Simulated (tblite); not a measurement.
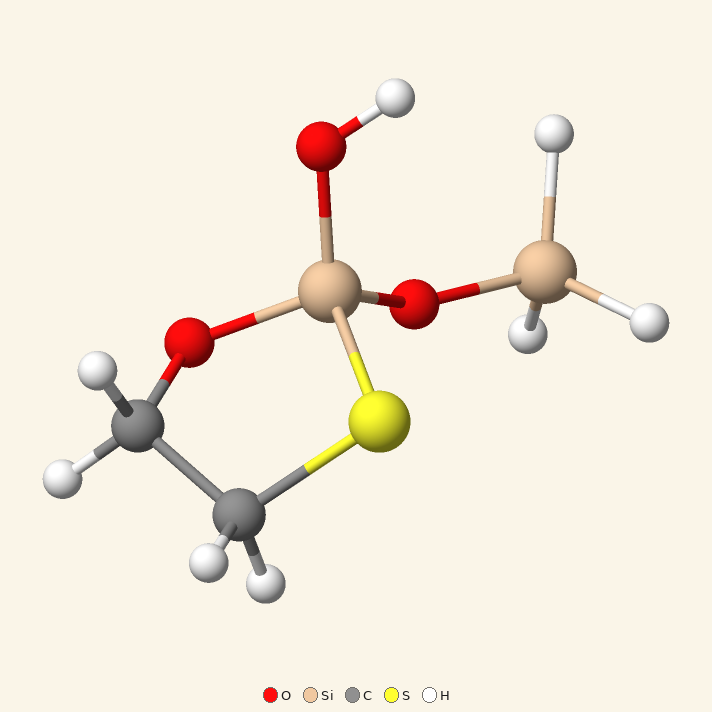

Figure made from data computed with tblite.

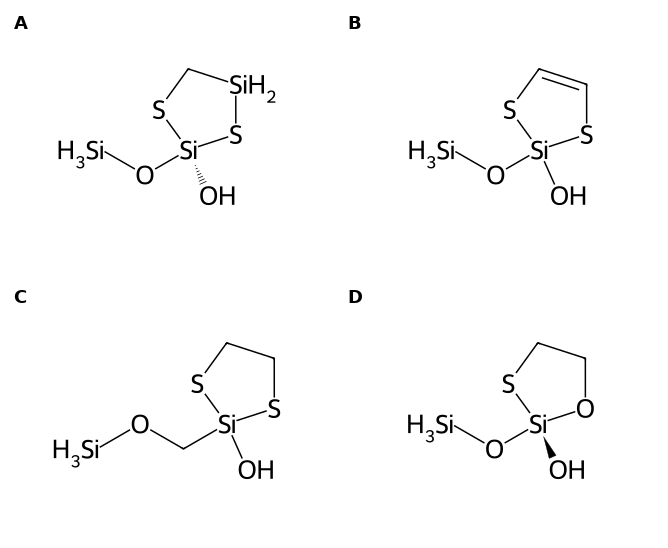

Question: The first picture shows one of the molecules drawn in the second. Which?

Answer: D, `O[Si@]1(O[SiH3])OCCS1`.

Timing: 4 timed runs behind this (inputs of 14 to 19 atoms) needed 0.56 to 1 s of wall time each, on one thread of AMD EPYC 9R45. The hosts were shared, so the times are rough.
